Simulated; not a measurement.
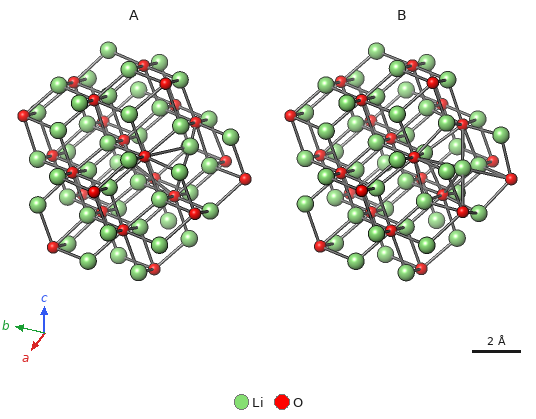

Two geometries of a defect cell of composition Li₆₅O₃₂, drawn at one scale. One is the start of a relaxation, the other its converged end. The picture is a ball-and-stick view of the atoms within 5.0 Å of the atom that moves most (axes of the cell of the calculation (origin shifted)), seen from a free direction.

The calculation used an electronic-structure code, DFT, PBEsol, PAW, plane waves. Settings: plane-wave cutoff 420 eV; k-point mesh 1 × 1 × 1; mesh shifted by (0.25, 0.25, 0.25); collinear spin; atoms relaxed in a fixed cell; force threshold 0.03 eV/Å; at most 80 steps.

Question: Which geometry has the lower energy?

Answer: Structure B is the relaxed one. A Li atom moves most: 1.23 Å along [−1 −1 0]. By element the largest moves are Li 1.23 Å, O 0.12 Å. The cell stays as it was. Among the contacts that change: Li–O 3.462 → 2.191 Å, Li–Li 1.866 → 3.111 Å, Li–O 3.234 → 1.997 Å, Li–O 1.172 → 2.180 Å. New bonds form, among them: Li–O (2.69 → 2.20 Å), Li–O (3.23 → 2.00 Å), Li–O (3.46 → 2.19 Å). Among the angles between lasting bonds that change: O–Li–O 125.1° → 90.2°, O–Li–O 125.5° → 116.0°, O–Li–O 109.9° → 102.4°. Over 12 geometry steps the energy falls by 13.223 eV per cell of the calculation. Largest force component: 25 eV/Å at the start, 0.021 eV/Å at the end. The program noted that the starting moments weren't kept.

The PBEsol relaxation behind this (97 atoms in its input) took 12 s of wall time on one NVIDIA GB200 GPU, with 8 threads of Arm Neoverse V2. Launch command: `dft run in.yaml --threads 8 --pin off --max-ram 118750MiB --runs-dir r --events-out ev --progress --plain --backend cuda --devices 0, --max-vram 170GiB`. The host was shared with other jobs. The program was a development build.
